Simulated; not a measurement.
# ClFH3MgN: two geometries relaxed

Aim: relax the geometries before and after the reaction (exchange4), and see whether they are two minima and how far apart in energy. Meant to form: Mg1–N5, H4–F2; to break: Mg1–F2, H4–N5. The start is a guess near the saddle point, from which both ends are pulled out.

Method: RKS BHLYP-D4/6-31G*.

**1. The system as given**

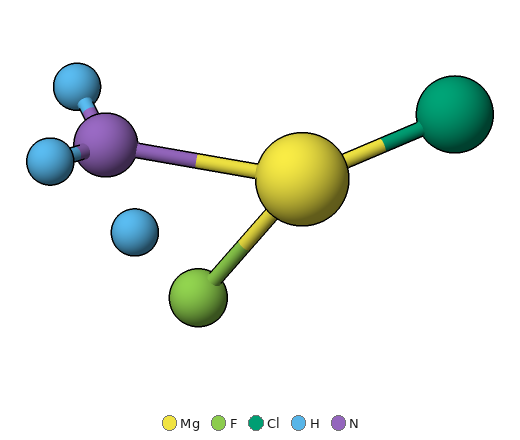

The starting structure, seen from a chosen angle (magnesium yellow, fluorine green, chlorine teal, hydrogen blue, nitrogen purple).

Structure file:

```xyz
7

Mg    0.2365   -1.4148   -0.3423
F    -1.1311   -0.4104    1.2804
Cl   -0.4435   -2.8198   -1.7961
H    -0.4481    0.4851    0.8441
N     0.4828    1.0166    0.0454
H     0.0713    1.6849   -0.5906
H     1.2322    1.4584    0.5592
```

**2. Pulling towards end A**

Springs on the bonds that form and break draw the guess towards this end; the thresholds are loose.

Contents of input.yaml:

```yaml
crystal:
  periodic: [false, false, false]
  atoms:
    - { symbol: Mg, position_ang: [0.2365, -1.4148, -0.3423] }
    - { symbol: F, position_ang: [-1.1311, -0.4104, 1.2804] }
    - { symbol: Cl, position_ang: [-0.4435, -2.8198, -1.7961] }
    - { symbol: H, position_ang: [-0.4481, 0.4851, 0.8441] }
    - { symbol: "N", position_ang: [0.4828, 1.0166, 0.0454] }
    - { symbol: H, position_ang: [0.0713, 1.6849, -0.5906] }
    - { symbol: H, position_ang: [1.2322, 1.4584, 0.5592] }
basis:
  gaussian: { orbitals: "6-31G*" }
hamiltonian:
  xc: { name: BHLYP }
  dispersion: d4
relax:
  f_tol: 0.15
  max_steps: 25
  restrain:
    - { distance: [0, 4], at: 3.42, k: 30.0 }
    - { distance: [3, 1], at: 2.18, k: 30.0 }
    - { distance: [0, 1], at: 1.98, k: 30.0 }
    - { distance: [3, 4], at: 1.02, k: 30.0 }
output:
  orbitals: {}
```

Command:

```
$ dft run input.yaml --threads 2 --pin off --max-ram 3072MiB --backend cpu --events-out ev --progress --plain --runs-dir out
```

The log of the run, shortened:

```text
Warning: RAYON_NUM_THREADS=2 ignored (pool sized by the plan → 2); use --threads N
[...]
Functional definition: BHLYP
[...]
737 factors; integrals over basis functions are off by at most 5.0e-4 eV
[...]
mean field -22222.52384405 eV, -816.6626883010 hartree, gradient 6.2e-5 eV, S^2 0.000000; 0 other end points of the search recorded, 0 dependent functions left out
[...]
reference -22222.52402307 eV, -816.6626948801 hartree; 24, 24 occupied and 50, 50 virtual orbitals, 737 factors
relax step   1: F+E_penalty+E_count = -22222.63706308 eV  Δ(F+E_penalty+E_count) = +0.000e0 eV  max|allowed force component| = 3.392e0 eV/Å  E_restraint = 31.12475668 eV  max|allowed force component, restraints' pulls added| = 2.708e1 eV/Å  Δτ_max = 0.0000 Å  (26 SCF iters, accepted)
[...]
relax step   3: F+E_penalty+E_count = -22223.05756877 eV  Δ(F+E_penalty+E_count) = -3.880e-1 eV  max|allowed force component| = 3.639e0 eV/Å  E_restraint = 4.49788953 eV  max|allowed force component, restraints' pulls added| = 1.107e1 eV/Å  Δτ_max = 0.1946 Å  (30 SCF iters, accepted)
[...]
relax step   5: F+E_penalty+E_count = -22223.81235012 eV  Δ(F+E_penalty+E_count) = -4.164e-1 eV  max|allowed force component| = 2.498e0 eV/Å  E_restraint = 0.16998404 eV  max|allowed force component, restraints' pulls added| = 1.368e0 eV/Å  Δτ_max = 0.2000 Å  (29 SCF iters, accepted)
[...]
relax step  10: F+E_penalty+E_count = -22224.03763872 eV  Δ(F+E_penalty+E_count) = -4.329e-3 eV  max|allowed force component| = 2.105e0 eV/Å  E_restraint = 0.10985759 eV  max|allowed force component, restraints' pulls added| = 9.844e-3 eV/Å  Δτ_max = 0.0325 Å  (31 SCF iters, accepted)
  distance Mg 0 - N 4 = 3.4036 Å
  distance H 3 - F 1 = 2.1792 Å
  distance Mg 0 - F 1 = 1.8962 Å
  distance H 3 - N 4 = 1.0148 Å
737 factors; integrals over basis functions are off by at most 3.6e-4 eV
[...]
mean field -22223.93091269 eV, -816.7143971199 hartree, gradient 1.3e-5 eV, S^2 0.000000; 1 other end points of the search recorded, 0 dependent functions left out
[...]
reference -22223.93110036 eV, -816.7144040167 hartree; 24, 24 occupied and 50, 50 virtual orbitals, 737 factors
Total energy: -22224.03782640 eV, -816.7183261262 hartree
Atom 0 at    -0.556205    -1.877996    -0.301777 Å, force    -0.537364     1.735479     2.105287 eV/Å
Atom 1 at    -1.077942    -0.922949     1.251016 Å, force     0.699987    -1.251032    -2.060470 eV/Å
Atom 2 at    -0.185730    -3.295112    -1.918531 Å, force     0.001114     0.005179     0.003927 eV/Å
Atom 3 at    -0.077333     0.957206     0.789837 Å, force     0.069201     0.043574    -0.111741 eV/Å
Atom 4 at     0.497603     1.339574     0.046196 Å, force    -0.235389    -0.534668     0.069963 eV/Å
Atom 5 at     0.032102     2.154856    -0.319559 Å, force     0.000476     0.000185     0.002281 eV/Å
Atom 6 at     1.367605     1.644420     0.452918 Å, force     0.001974     0.001283    -0.009248 eV/Å
Dipole moment:     0.084489     0.482039     0.183228 e Å
```

It took 15 s on 2 threads of Intel Xeon Platinum 8488C (Sapphire Rapids), shared host; peak memory 0.19 GiB.

The steps of the relaxation:

```
step  energy from step 1 (eV)  largest force component (eV/Å)
   1                   0.0000                          3.3919
   2                  -0.0325                          4.8743
   3                  -0.4205                          3.6389
   4                  -0.7589                          2.7016
   5                  -1.1753                          2.4983
   6                  -1.2571                          1.9584
   7                  -1.3930                          2.0811
  8x                  -1.3733                          2.0977
   9                  -1.3962                          2.0843
  10                  -1.4006                          2.1053
```

Step 1 is the start. 1 step was tried and not accepted (8; marked x where the table lists them). Energies and forces in the table leave out the springs, which the log lists apart; the run stops on the force with the springs' pull added.

After: Bond lengths: Mg1–F2 1.896 Å, Mg1–Cl3 2.182 Å, H4–N5 1.015 Å, N5–H6 1.008 Å, N5–H7 1.008 Å. Angles: F2–Mg1–Cl3 168.7°, H4–N5–H6 108.0°, H4–N5–H7 107.9°, H6–N5–H7 107.5°.

Pairs that crossed the distance rule for bonds on the way: came closer H4–N5; moved apart Mg1–N5.

**3. End point A**

It starts where the restrained run ended.

Contents of input.yaml:

```yaml
crystal:
  periodic: [false, false, false]
  atoms:
    - { symbol: Mg, position_ang: [-0.556205, -1.877996, -0.301777] }
    - { symbol: F, position_ang: [-1.077942, -0.922949, 1.251016] }
    - { symbol: Cl, position_ang: [-0.18573, -3.295112, -1.918531] }
    - { symbol: H, position_ang: [-0.077333, 0.957206, 0.789837] }
    - { symbol: "N", position_ang: [0.497603, 1.339574, 0.046196] }
    - { symbol: H, position_ang: [0.032102, 2.154856, -0.319559] }
    - { symbol: H, position_ang: [1.367605, 1.64442, 0.452918] }
basis:
  gaussian: { orbitals: "6-31G*" }
hamiltonian:
  xc: { name: BHLYP }
  dispersion: d4
relax:
  f_tol: 0.03
  max_steps: 50
```

Command:

```
$ dft run input.yaml --threads 2 --pin off --max-ram 3072MiB --backend cpu --events-out ev --progress --plain --runs-dir out
```

The log of the run, shortened:

```text
Warning: RAYON_NUM_THREADS=2 ignored (pool sized by the plan → 2); use --threads N
[...]
[... 1 set-up line as earlier in the session ...]
[...]
740 factors; integrals over basis functions are off by at most 3.6e-4 eV
[...]
mean field -22223.93093797 eV, -816.7143980489 hartree, gradient 2.3e-5 eV, S^2 0.000000; 0 other end points of the search recorded, 0 dependent functions left out
[...]
reference -22223.93112466 eV, -816.7144049098 hartree; 24, 24 occupied and 50, 50 virtual orbitals, 740 factors
relax step   1: F+E_penalty+E_count = -22224.03766399 eV  Δ(F+E_penalty+E_count) = +0.000e0 eV  max|allowed force component| = 2.105e0 eV/Å  Δτ_max = 0.0000 Å  (26 SCF iters, accepted)
[...]
relax step   5: F+E_penalty+E_count = -22225.11302718 eV  Δ(F+E_penalty+E_count) = -2.182e-1 eV  max|allowed force component| = 4.611e-1 eV/Å  Δτ_max = 0.1949 Å  (30 SCF iters, accepted)
[...]
mean field -22225.17185375 eV, -816.7600008629 hartree, gradient 6.0e-6 eV, S^2 0.000000; 1 other end points of the search recorded, 0 dependent functions left out
[...]
reference -22225.17203985 eV, -816.7600077017 hartree; 24, 24 occupied and 50, 50 virtual orbitals, 740 factors
Total energy: -22225.30136617 eV, -816.7647603565 hartree
Atom 0 at    -0.484652    -1.130529     0.078189 Å, force    -0.001626    -0.000466    -0.000016 eV/Å
Atom 1 at    -1.383552    -1.252288     1.563113 Å, force     0.000517     0.000773     0.000271 eV/Å
Atom 2 at     0.225796    -2.076905    -1.803990 Å, force     0.000619     0.000857     0.000001 eV/Å
Atom 3 at     0.031877     1.368478     0.872721 Å, force    -0.000940    -0.000963     0.000544 eV/Å
Atom 4 at     0.306013     0.854505     0.046101 Å, force     0.001547     0.000601     0.000103 eV/Å
Atom 5 at    -0.011727     1.377165    -0.759194 Å, force     0.000110    -0.001091    -0.000179 eV/Å
Atom 6 at     1.316344     0.859573     0.003160 Å, force    -0.000229     0.000288    -0.000724 eV/Å
Dipole moment:     0.423450     1.320857     0.158810 e Å
```

Run time: 21 s. Hardware: 2 threads of Intel Xeon Platinum 8488C (Sapphire Rapids), shared host; peak memory 0.18 GiB.

Relaxation path:

```
step  energy from step 1 (eV)  largest force component (eV/Å)
   1                   0.0000                          2.1053
   2                  -0.3366                          1.2491
   3                  -0.5972                          0.6098
   4                  -0.8572                          0.5440
   5                  -1.0754                          0.4611
   6                  -1.1518                          0.4626
   7                  -1.2025                          0.4570
   8                  -1.2302                          0.4573
  9x                  -1.2217                          0.4514
  10                  -1.2504                          0.0774
  11                  -1.2586                          0.1758
 12x                  -1.2558                          0.4775
  13                  -1.2613                          0.0153
  14                  -1.2630                          0.1048
  15                  -1.2635                          0.0330
  16                  -1.2635                          0.0016
```

Step 1 is the start. 2 steps were tried and not accepted (9, 12; marked x where the table lists them).

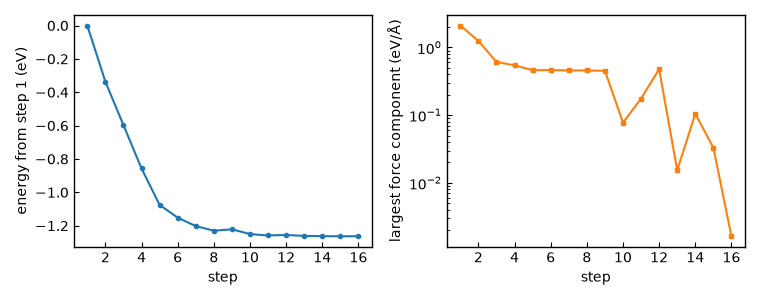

Energy and largest force along the relaxation.

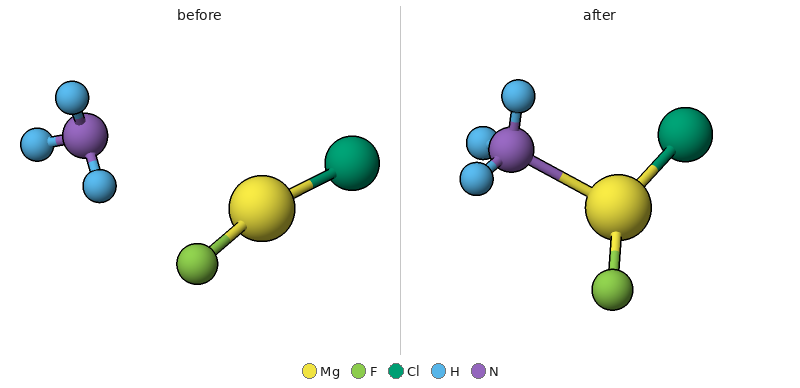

Before and after, at one scale.

After: Bond lengths: Mg1–F2 1.740 Å, Mg1–Cl3 2.223 Å, Mg1–N5 2.137 Å, H4–N5 1.011 Å, N5–H6 1.011 Å, N5–H7 1.011 Å. Angles: F2–Mg1–Cl3 149.1°, F2–Mg1–N5 105.6°, Cl3–Mg1–N5 105.3°, Mg1–N5–H4 111.1°, Mg1–N5–H6 112.1°, Mg1–N5–H7 112.0°, H4–N5–H6 107.6°, H4–N5–H7 107.6°, H6–N5–H7 106.1°.

Pairs that crossed the distance rule for bonds on the way: came closer Mg1–N5.

(Continued in part 2 of 2.)
